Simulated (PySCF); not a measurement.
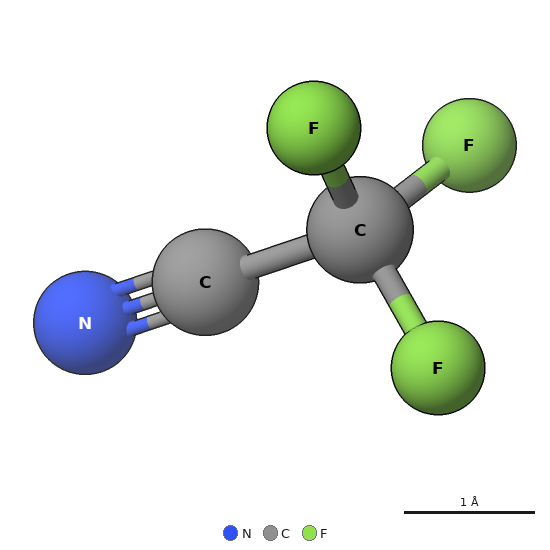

Ball-and-stick drawing of a structure. Double and triple bonds are drawn as two and three sticks.

Computed geometry: PBE0-D3(BJ)/def2-SVP optimisation. No frequency run is at hand to confirm it as a minimum.

Question: Count the atoms of each element.

Answer: C₂F₃N, 6 atoms: 2 carbon, 3 fluorine and 1 nitrogen.

Question: Write the SMILES.

Answer: N#CC(F)(F)F

Question: Name functional groups in it.

Answer: Among them: nitrile, C–F bond.

Question: Give the symmetry (Schoenflies symbol).

Answer: C3v.

Question: How many atoms are distinct by symmetry?

Answer: 4: 1 N, 1 C, 1 C, 3 F.

Cost: the PBE0-D3(BJ)/def2-SVP geometry optimisation behind this (6 atoms in its input) took 15 s (wall time) on one thread (processor not recorded).
